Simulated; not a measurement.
# H4Si: the cost of one run

Computed with an electronic-structure code, Gaussian basis. Level: PBE0-D4/def2-TZVP structures, single points in def2-TZVPP, no counterpoise correction.

Levels: SPW92, PBE-D4, BLYP-D4, r2SCAN-D4, B97M-V, PBE0-D4, B3LYP-D4, r2SCAN0-D4, BHLYP-D4, CAM-B3LYP-D4, wB97X-V, wB97M-V, B2PLYP, PBE-QIDH, RPA on PBE, Hartree-Fock, MP2, CCSD, CCSD(T).

Correlated methods freeze the cores. B3LYP uses VWN-RPA correlation. B2PLYP carries no dispersion term here.

56 further runs of the same task are left out: 56 set aside as unsound or not needed.

**1. Where the work starts**

The complex: 8 atoms, charge 0, spin multiplicity 1.

Atoms are counted from 1 here; the program's logs count them from 0.

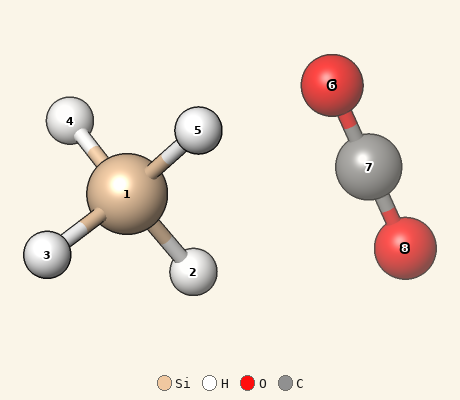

The starting geometry (silicon light orange, hydrogen white, oxygen red, carbon grey); atoms are numbered from 1 in the order of the file.

Coordinates:

```
Si   -0.6107   -0.6754   -1.1154
H     0.5693    0.2154   -0.9583
H    -0.6904   -1.1236   -2.5287
H    -1.8423    0.0706   -0.7577
H    -0.4583   -1.8538   -0.2266
O     0.0141    0.5912    2.1135
C     1.0110    1.1225    1.8615
O     2.0073    1.6532    1.6117
```

Its parts: SiH4 holds atoms 1, 2, 3, 4, 5; CO2 holds atoms 6, 7, 8. Each part counts its atoms afresh in its own runs.

**2. Relaxing SiH4 alone**

The input, relax-a/in.yaml:

```yaml
crystal:
  periodic: [false, false, false]
  atoms:
    - {symbol: Si, position_ang: [-0.610707, -0.675432, -1.115365]}
    - {symbol: H, position_ang: [0.569313, 0.215382, -0.958337]}
    - {symbol: H, position_ang: [-0.690434, -1.123613, -2.528657]}
    - {symbol: H, position_ang: [-1.842306, 0.070550, -0.757688]}
    - {symbol: H, position_ang: [-0.458278, -1.853781, -0.226573]}
basis:
  gaussian: {orbitals: def2-TZVP}
hamiltonian: {xc: pbe0, dispersion: d4}
relax: {f_tol: 0.005, max_steps: 200}
```

Started as:

```bash
$ dft run in.yaml --threads 2 --pin off --events-out ev --progress --plain --max-ram 4352MiB
```

**Question.** How long does this run take on 2 threads of Arm Neoverse V1, shared host?

About 1.9 s.
